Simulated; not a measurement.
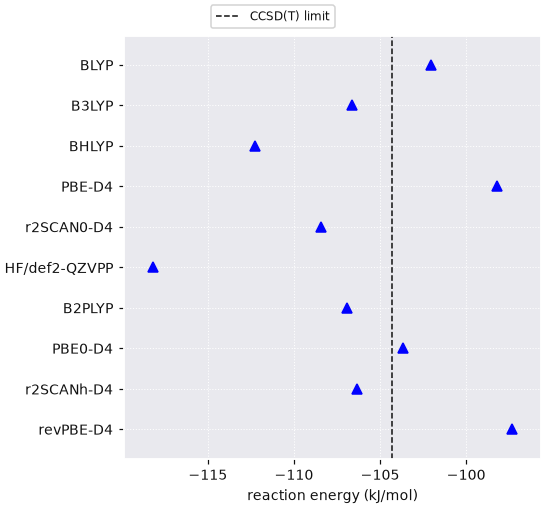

Electronic reaction energy of CH₄BFO₂ (OB(O)CF) + NH₃ (N) → BNH₄O₂ (NB(O)O) + CH₃F (CF) (SMILES in brackets) at several levels (functionals in def2-TZVPP unless a basis is named), isolated molecules at PBE0-D4 triple-zeta geometries, minima by their frequencies, no zero-point or thermal terms. The line is frozen-core CCSD(T) at the basis limit (MP2 extrapolated from triple and quadruple zeta, plus CCSD(T) less MP2 in a smaller set). B2PLYP holds a correlation term that converges slowly with the basis, so part of the distance to the limit is basis error. No dispersion term is added to BLYP, B3LYP, BHLYP and B2PLYP.

**Which level comes closest to the line (CCSD(T) limit), and which misses most?**

Closest PBE0-D4 (−103.7 kJ/mol), against −104.3 kJ/mol; farthest HF/def2-QZVPP (−118.2 kJ/mol).

**Give the values.**

| level | kJ/mol | less CCSD(T) limit |
| --- | --- | --- |
| BLYP | −102.1 | 2.2 |
| B3LYP | −106.6 | −2.3 |
| BHLYP | −112.3 | −8.0 |
| PBE-D4 | −98.2 | 6.1 |
| r2SCAN0-D4 | −108.4 | −4.1 |
| HF/def2-QZVPP | −118.2 | −13.9 |
| B2PLYP | −106.9 | −2.6 |
| PBE0-D4 | −103.7 | 0.7 |
| r2SCANh-D4 | −106.4 | −2.0 |
| revPBE-D4 | −97.3 | 7.0 |
| CCSD(T) limit | −104.3 | 0.0 |

Note: one conformer of each flexible molecule.
